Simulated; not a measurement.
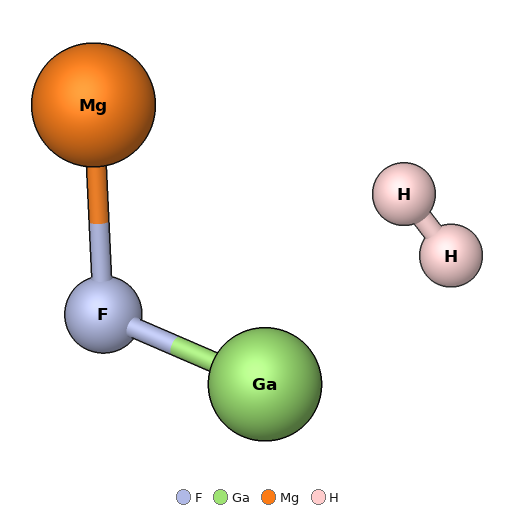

A ball-and-stick model of a molecule.

Computed geometry: PBE0-D4/def2-TZVP optimisation. No frequency run is at hand to confirm it as a minimum.

Give the formula.

FGaH₂Mg, 5 atoms: 1 fluorine, 1 gallium, 2 hydrogen and 1 magnesium. Judged by distances it falls into 2 fragments: GaMgF, H2.

How many bonds of each kind are drawn?

1 F–Ga, 1 F–Mg, 1 H–H. Sticks follow a distance rule.

What is the point group of this geometry?

C1.

How many sets of symmetry-equivalent atoms are there?

5: 1 F, 1 Ga, 1 Mg, 1 H, 1 H.

Timing: the PBE0-D4/def2-TZVP run behind this (5 atoms in its input) took 52 s on 2 threads of Arm Neoverse V2. The host was shared with other jobs. The program was a development build.
